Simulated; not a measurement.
This input was run:

```
crystal:
  lattice:
    - [0.0, 3.2270013417, 3.2270013417]
    - [3.2270013417, 0.0, 3.2270013417]
    - [3.2270013417, 3.2270013417, 0.0]
  atoms:
    - { symbol: Pb, position: [0.5, 0.5, 0.5] }
    - { symbol: Te, position: [0.0, 0.0, 0.0] }
basis:
  ecutwfc: 420
  ecutrho_ratio: 4
kpoints:
  mp_grid: { grid: [8, 8, 8] }
  band_path:
    path:
      - [[0.0, 0.0, 0.0], [0.5, 0.0, 0.5], [0.625, 0.25, 0.625]]
      - [[0.375, 0.375, 0.75], [0.0, 0.0, 0.0], [0.5, 0.5, 0.5], [0.5, 0.25, 0.75], [0.5, 0.0, 0.5]]
    npoints: 10
hamiltonian:
  xc: pbe
scf:
  occupations: { method: gaussian, width: 0.05 }
output:
  forces: true
  stress: true
  eigenvalues: true
  populations: true
  eigenstates:
    nscf_kmesh: { grid: [14, 14, 14] }
    de_dk: true
    e_range: [-2.5, 3.222752413845]
  write_density: true
  write_potential: true
  elf: true
  volumetric_format: npy
magnetization:
  noncollinear: true
  spin_orbit: true
```

Run as:
```bash
dft run input.yaml --threads 4 --pin off --max-ram 9216MiB --backend cpu --events-out ev --progress --plain --runs-dir out
```

What will the band structure look like? The path is Γ–X–U|K–Γ–L–W–X.

The bands leave a gap. The gap along this path is 0.10 eV and direct: both edges lie at L. It is not wide against the smearing used. The top valence band spans 2.5 eV and the lowest conduction band 3.6 eV. The direct gaps are 3.64 eV at Γ, 0.10 eV at L and 5.84 eV at X.

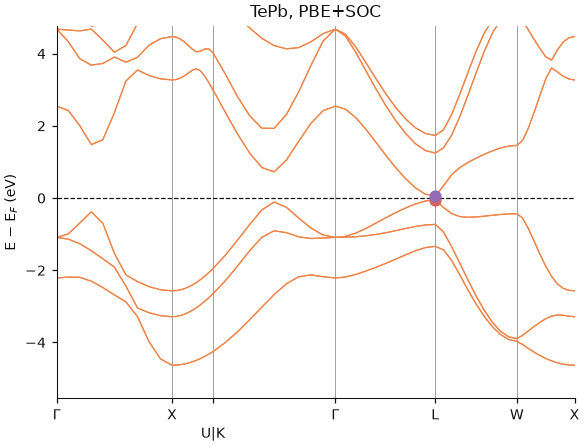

Band structure. Energies are counted from the Fermi level.

Time and hardware: the PBE single point with spin-orbit coupling behind this (2 atoms in its input) took 22 s on 4 threads of AMD EPYC 7R43 (Zen 3), with a peak memory of 0.73 GiB. The host was shared, so the time is rough. The program was a development build.
